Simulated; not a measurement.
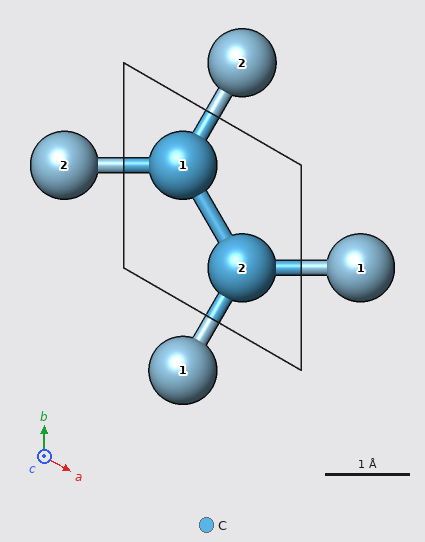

The structure (ball-and-stick view of the cell of the calculation, along the c axis; neighbours outside the cell are drawn fainter; atoms are numbered from 1 in the order of the input). An atom can appear more than once, as a periodic image. Near neighbours in the periodic cell (some may lie outside the picture): C has 3 C at 1.42 Å.

Single-point calculation, with input and output: C

System: C (P6/mmm, 2 atoms in the cell).
Method: DFT PBE, scalar-relativistic, plane waves, PAW, spin-polarised.

The structure was made by a generator, so it may or may not be a known phase. Figures and captions count atoms from 1; the log counts them from 0 in places.

**Input file**
```yaml
crystal:
  lattice:
    - [2.4664549776, 0.0, 0.0]
    - [-1.2332274888, 2.1360126679, 0.0]
    - [0.0, 0.0, 4.0952436232]
  atoms:
    - { symbol: C, position: [0.3333333333, 0.6666666667, 0.5], spin: 1.0 }
    - { symbol: C, position: [0.6666666667, 0.3333333333, 0.5], spin: 1.0 }
basis:
  ecutwfc: 420
kpoints:
  mp_grid: { grid: [12, 12, 4] }
hamiltonian:
  xc: pbe
scf:
  occupations: { method: gaussian, width: 0.1 }
  lower_state_search: "off"
output:
  forces: true
  stress: true
  eigenvalues: true
  populations: true
magnetization:
  spin_polarized: true
```

Run on 1 thread of Intel Xeon @ 2.50GHz (Skylake/Cascade Lake), 189 GiB of memory available, shared host.

Run as:
```bash
dft run input.yaml --threads 1 --pin off --max-ram 2560MiB --backend cpu --events-out ev --progress --plain --runs-dir out
```

**The program's output**
```
Engine: dft, x86_64-unknown-linux-gnu
Pseudopotentials: kind: paw
Pseudopotential: C, paw, valence charge 4, recommended cutoff 420 eV (normal), C.paw
Functional definition: PBE
  parameter kappa = 0.804
  parameter beta = 0.06672455060314922
  exchange = pbe_x(kappa = kappa, mu = beta*pi^2/3)
  correlation = pbe_c(beta = beta)
Crystal: 2 atoms, lattice volume = 21.575 Å³
Basis set: ecut = 420 eV, 391 PW (Γ), exchange–correlation on 36×36×60 points (8 copies of the dense FFT grid, shifted against one another)
Bands: 9, of which v1, the nominal top of the filled ones, is band 4 counted from 1 (3 counted from 0)
Symmetry: 24 space group operations
Space group: P6/mmm (ITA 191), of the structure as read, at distance tolerance 2.8e-5 Å
Magnetic group: BNS 191.233 (UNI 1463), of the structure as read, at distance tolerance 2.8e-5 Å
k-points: 57 of 576
Non-local potential: C, projectors of the file, l = 0: 2, l = 1: 2, l = 2: 1
PAW form: soft (Blöchl's): semilocal exchange-correlation on the pseudo side does not see the compensation charge
PAW one-centre angular grid: C, 110 points (default); XC on 64 Gauss nodes
Initial density: superposition of atomic densities (chi_scale 0.1, normalization cell)
Starting moments: Σ|m| = 2 μB on 2 of 2 sites
Initial wavefunctions: pseudopotential atomic-orbital guess
Functional: x = pbe(κ = 0.804, μ = 0.2195149727645171), c = pbe(β = 0.06672455060314922)
SCF iter   1: F=—  HF=-502.158706 eV  |F-HF|=—  |Δ(HF+E_count)|=         —  Δρ=1.13e-1 (↑6.56e-2 ↓1.13e-1)  dr2=2.69e0  dr2_m=1.00e0  M=0.028 μB ∫|m|=0.053 μB  β_m=0.30  ethr=3.10e-3  ⟨swp⟩=5.2  Hψ=6557  notcnv=0
preconditioner: auto → none  [insulator: Δε(μ)=0.776 eV  Ē_g=20.202 eV  σ=0.100 eV  W_gap=1.00  n_scr=2 (ndim 8)  ℏωp=22.6 eV  f_vac=0.084  D(μ)=0.00/eV (n_scr^D=0)  ε∞_Penn≈2.3]
SCF iter   2: F=—  HF=-501.795203 eV  |F-HF|=—  |Δ(HF+E_count)|=   3.64e-1  Δρ=7.38e-2 (↑4.60e-2 ↓7.38e-2)  dr2=8.79e-1  dr2_m=4.98e-1  M=0.028 μB ∫|m|=0.042 μB  β_m=0.30  ethr=3.10e-3  ⟨swp⟩=3.0  Hψ=2821  notcnv=0  defer=109
SCF iter   3: F=—  HF=-501.686008 eV  |F-HF|=—  |Δ(HF+E_count)|=   1.09e-1  Δρ=3.65e-2 (↑3.65e-2 ↓3.49e-2)  dr2=1.52e-2  dr2_m=2.42e-1  M=0.028 μB ∫|m|=0.039 μB  β_m=0.30  ethr=3.10e-3  ⟨swp⟩=2.7  Hψ=2145  notcnv=0  defer=109
SCF iter   4: F=—  HF=-501.784878 eV  |F-HF|=—  |Δ(HF+E_count)|=   9.89e-2  Δρ=2.48e-2 (↑2.45e-2 ↓2.48e-2)  dr2=2.02e-3  dr2_m=1.19e-1  M=0.027 μB ∫|m|=0.034 μB  β_m=0.30  ethr=1.90e-4  ⟨swp⟩=1.6  Hψ=1969  notcnv=0  defer=103
SCF iter   5: F=—  HF=-501.833137 eV  |F-HF|=—  |Δ(HF+E_count)|=   4.83e-2  Δρ=1.73e-2 (↑1.73e-2 ↓1.73e-2)  dr2=8.38e-6  dr2_m=5.93e-2  M=0.023 μB ∫|m|=0.028 μB  β_m=0.30  ethr=2.53e-5  ⟨swp⟩=1.8  Hψ=1251  notcnv=0  defer=103
SCF iter   6: F=—  HF=-501.856772 eV  |F-HF|=—  |Δ(HF+E_count)|=   2.36e-2  Δρ=1.23e-2 (↑1.23e-2 ↓1.23e-2)  dr2=3.46e-6  dr2_m=3.01e-2  M=0.018 μB ∫|m|=0.022 μB  β_m=0.30  ethr=1.05e-7  ⟨swp⟩=3.0  Hψ=1634  notcnv=0  defer=105
Mixer restart at iter 6: flushing history
spin-set hold released at iteration 6 (site moments contracting): the magnetisation degrees of freedom join the quasi-Newton model from the next iteration; the mixer history was flushed
SCF iter   7: F=—  HF=-501.868757 eV  |F-HF|=—  |Δ(HF+E_count)|=   1.20e-2  Δρ=8.81e-3 (↑8.81e-3 ↓8.79e-3)  dr2=1.85e-6  dr2_m=1.53e-2  M=0.015 μB ∫|m|=0.017 μB  β_m=0.65  ethr=4.33e-8  ⟨swp⟩=3.2  Hψ=1620  notcnv=0  defer=105
SCF iter   8: F=—  HF=-501.881370 eV  |F-HF|=—  |Δ(HF+E_count)|=   1.26e-2  Δρ=3.76e-4 (↑3.71e-4 ↓3.76e-4)  dr2=8.28e-8  dr2_m=2.76e-5  M=0.001 μB ∫|m|=0.002 μB  β_m=0.82  ethr=2.31e-8  ⟨swp⟩=3.1  Hψ=1847  notcnv=0  defer=105
SCF iter   9: F=—  HF=-501.881390 eV  |F-HF|=—  |Δ(HF+E_count)|=   1.95e-5  Δρ=1.19e-4 (↑1.19e-4 ↓1.17e-4)  dr2=1.09e-8  dr2_m=2.76e-6  M=0.000 μB ∫|m|=0.001 μB  β_m=0.91  ethr=1.03e-9  ⟨swp⟩=3.4  Hψ=1909  notcnv=0  defer=105
iter 10 did not close the SCF: its close was put off for a magnetic moment that had not settled (scf_convergence_deferred on its scf_iter line)
SCF iter  10: F=-501.881394 eV  HF=-501.881394 eV  |F-HF|=8.57e-9  |Δ(HF+E_count)|=   4.14e-6  Δρ=4.70e-6 (↑3.94e-6 ↓4.70e-6)  dr2=1.60e-8  dr2_m=9.92e-10  M=0.000 μB ∫|m|=0.000 μB  β_m=0.82  ethr=1.36e-10  ⟨swp⟩=9.7  Hψ=6127  notcnv=0
iter 11 did not close the SCF: its close was put off for a magnetic moment that had not settled (scf_convergence_deferred on its scf_iter line)
SCF iter  11: F=-501.881394 eV  HF=-501.881394 eV  |F-HF|=5.17e-10  |Δ(HF+E_count)|=   4.79e-9  Δρ=1.22e-6 (↑1.22e-6 ↓1.09e-6)  dr2=4.72e-11  dr2_m=2.52e-10  M=0.000 μB ∫|m|=0.000 μB  β_m=0.90  ethr=1.36e-10  ⟨swp⟩=1.6  Hψ=2928  notcnv=0
SCF iter  12: F=-501.881394 eV  HF=-501.881394 eV  |F-HF|=7.96e-12  |Δ(HF+E_count)|=  6.01e-10  Δρ=1.48e-7 (↑1.48e-7 ↓1.45e-7)  dr2=3.45e-13  dr2_m=4.18e-12  M=0.000 μB ∫|m|=0.000 μB  ethr=1.00e-12  ⟨swp⟩=1.0  Hψ=2873  notcnv=0
WARN: the starting moments were not kept: the SCF closed with an absolute magnetisation of 9.7e-7 μB, where they sum to 2 μB in size (2 sites). That is at most 0.1 of that sum. Measured as dr2_m measures the in/out step, that magnetisation stands 2.5e-13 eV from none, at or under the dr2_threshold of 1.0e-7 eV: it is no larger than a step whose dr2_m would equal this threshold. The system may hold no moment; this SCF shows only that its start led to no more than that. To try another start: raise the starting moments (crystal.atoms[].spin, magnetization.per_species, magnetization.initial_magnetization, or on a non-collinear deck that types none of these the spinor_matrix: blocks that start its atoms; where the total moment is fixed, keep their sum and leave initial_magnetization as it is; typed ones take the place of any that the run laid by itself, positive ones on a crystal's lanthanoids without a Hubbard term where scf.initial_density.shell_occupations: [] is typed) or, if the notice of its spin-set hold's release reads "site moments contracting" or "site moments show no strong build", lengthen the hold (scf.mixing.spin_hold: { on: { confirm: 4 } }). Each may lead to a state that holds a moment. A second SCF, from the converged charge density, with the starting moments and any scf.initial_density.shell_occupations laid on it anew, would have followed, and was not run: the deck does not ask for one (magnetization.retry_lost_moments is false, the default). To let it run, set magnetization.retry_lost_moments: true and run the deck again, where that key's refused combinations let it; where memory then withholds it, that run's warning says so.
SCF 1 converged in 12 iterations: F = -501.881394 eV  dr2 = 3.45e-13
  greatest PAW one-centre occupation: 0.672 electrons in one spin orbital (limit 2), on the C atom at site 1 (counted from 0), in its partial waves of l = 0
```

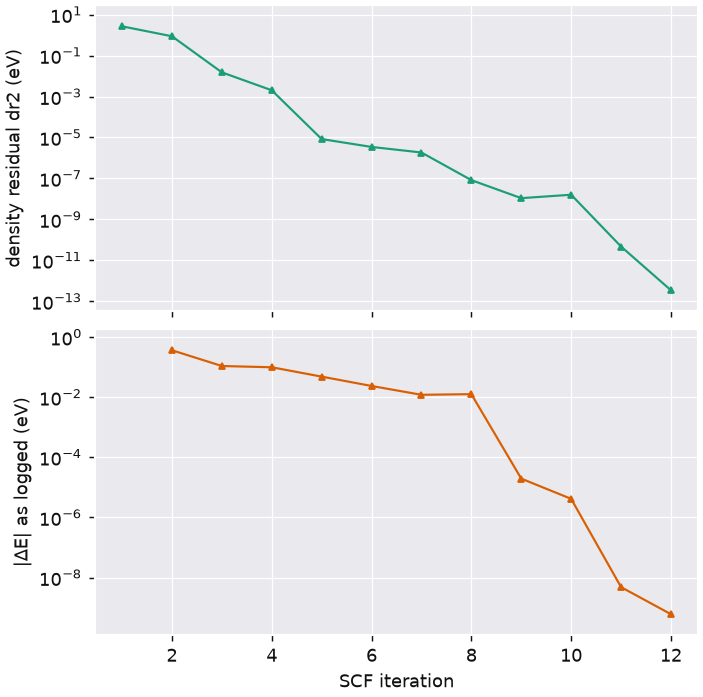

Convergence of the self-consistent field: density residual dr2 and size of the energy change against the SCF iteration. The residual falls almost steadily, with no more than small rises.

```
SCF converged after 12 iterations
Magnetization: 0.0000 μB (4.0000 up, 4.0000 down)
Absolute magnetization: 0.0000 μB (∫|ρ↑−ρ↓|, with the PAW one-centre terms)
Spin contamination: 0.0000 ħ² per cell (⟨S²⟩ above its minimum at these occupations)
Per-site moments (μB) at R_I (Å): [(1.2588050092112207e-7, 0.5874034836714246), (1.258805008993699e-7, 0.5874034836714246)]
Free energy (F): -501.881394 eV
Harris-Foulkes:  -501.881394 eV  (|F-HF|=7.96e-12)
Internal energy: -501.880578 eV  (E = F + TS)
E sigma→0 (E₀):  -501.880986 eV
Entropy (-TS):   -0.000815 eV (-0.408 meV/atom)
Fermi energy:    4.966136 eV
--- Per-component energies (eV) ---
  E_band       = -33.413548
  E_kinetic    = 181.627389
  E_local      = -424.580753  (includes V_loc(G=0)·N_el)
  E_nonlocal   = 54.572565
  E_hartree    = 143.657837
  E_xc         = -95.929438
  E_vxc        = -118.753010  (∫ρ·V_xc dr)
  E_paw        = -198.678429  (= ΣΔE_a)
  E_vpaw       = -13.595440  (= ΣTr[D̂ρ^β])
  E_aug_tail   = 0.000014  (compensation charges beyond the density's cutoff)
  E_ewald      = -162.549765
  E_smearing   = -0.000815  (= −TS)
  E_closure    = 0.000000  (closes the sum)
  Σ components = -501.881394   (vs F -501.881394, Δ=0.00e0)
--- Forces (eV/Å), atoms counted from 1 ---
  atom   1  C     -0.00000000    -0.00000000     0.00000000
  atom   2  C      0.00000000     0.00000000     0.00000000
  max |Σ_I F_I| component: 7.40e-17 eV/Å
--- Stress (GPa, compression-positive) ---
        0.025168       0.000000       0.000000
        0.000000       0.025168       0.000000
        0.000000       0.000000       0.297617
  P = ⅓ Tr σ = 0.1160 GPa (1.160 kbar)
--- Band table (eV; the first three rows and the last of 114) ---
  k-point 0 ↑: bands = ["-14.5740", "-2.3234", "1.9215", "1.9215", "8.1789", "13.2856", "13.2856", "16.4080", "17.3800"]
  k-point 1 ↑: bands = ["-14.5475", "-2.6547", "1.9235", "1.9235", "9.6095", "13.2932", "13.2932", "16.3730", "17.4168"]
  k-point 2 ↑: bands = ["-14.5207", "-2.9534", "1.9244", "1.9244", "11.8707", "13.2984", "13.2984", "16.3343", "16.3807"]
  k-point 56 ↓: bands = ["-7.6186", "-7.6186", "-5.5829", "4.7914", "4.7914", "14.6581", "19.2375", "19.2375", "21.0395"]
--- Löwdin populations: 2 sites ---
  site symbol       q [e]    m [muB]
     0      C      3.9604     0.0000
     1      C      3.9604     0.0000
  spilling = 0.009909 (of n_electrons = 8.000000)
```

**File populations.tsv**
```
# site	symbol	l	j	q_up	q_dn
# orbitals = lowdin
# n_electrons = 8.000000
# spilling = 0.009909
0	C	0_2S	-	0.454345	0.454345
0	C	1_2P	-	1.525836	1.525836
1	C	0_2S	-	0.454345	0.454345
1	C	1_2P	-	1.525836	1.525836
```

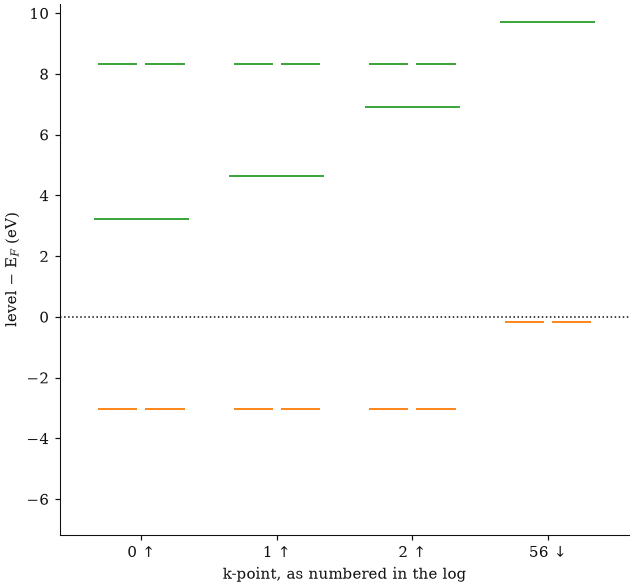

Kohn–Sham levels near the Fermi level (dotted) at the few k-points that the log prints; levels within 0.02 eV of each other stand side by side. The system is metallic on the full mesh.

**Key numbers**

- outcome: converged
- space group (tolerance 0.01 Å): P6/mmm (191)
- electrons treated: 8
- free energy: −501.8814 eV
- Fermi energy: 4.966 eV
- gap on the k-point mesh: none (metallic)
- net moment of the cell: 0.00 μB
- integrated absolute moment: 0.00 μB
- pressure: 0.12 GPa
- largest force (length of the vector): under 0.001 eV/Å
- wall time: 4.9 s
- peak memory: 0.28 GiB

**Notes**

The program warns: some starting moments were not kept.
